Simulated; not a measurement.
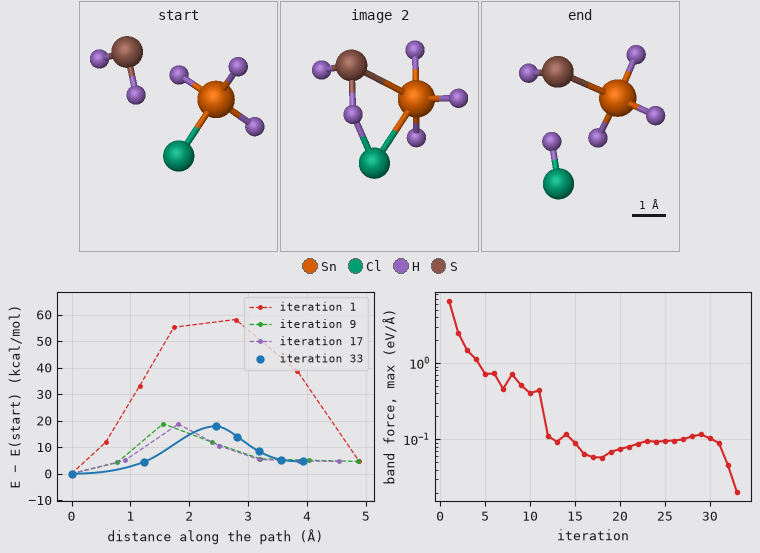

NEB run on SnH$_{5}$SCl, made up at the start of SnH₃Cl and H$_{2}$S. Images are numbered from 0 (start) to 6 (end). The plot follows the band through its iterations. A ball-and-stick model, seen at a tilt.

All numbers below come from an electronic-structure code, RKS PBE-D4/def2-SVP. Settings: 5 movable images; climbing image; force threshold 0.03 eV/Å; iteration limit 60; starting path through a guess of the saddle point.

How did the profile develop, and is the result final?

Answer. The result is final at these settings. The band converged in 33 iterations. The largest component of the band force went from 6.4 to 0.02 eV/Å. The climbing image converged on the top of the path. Its vibrational analysis gives one imaginary mode (317i cm⁻¹), as a transition state must have. The first iteration put the highest image at 58.2 kcal/mol. The energy climbs by 17.9 kcal/mol to image 2 and then falls by 13.2 kcal/mol, so the end point sits at +4.6 kcal/mol.

Limits of the set-up: the start holds two separate molecules, 2.5 Å apart at their closest, whose relative position is a soft coordinate.

The run took 3.7 min on 2 threads of Arm Neoverse V1, with other jobs on the host, peak memory 0.13 GiB.
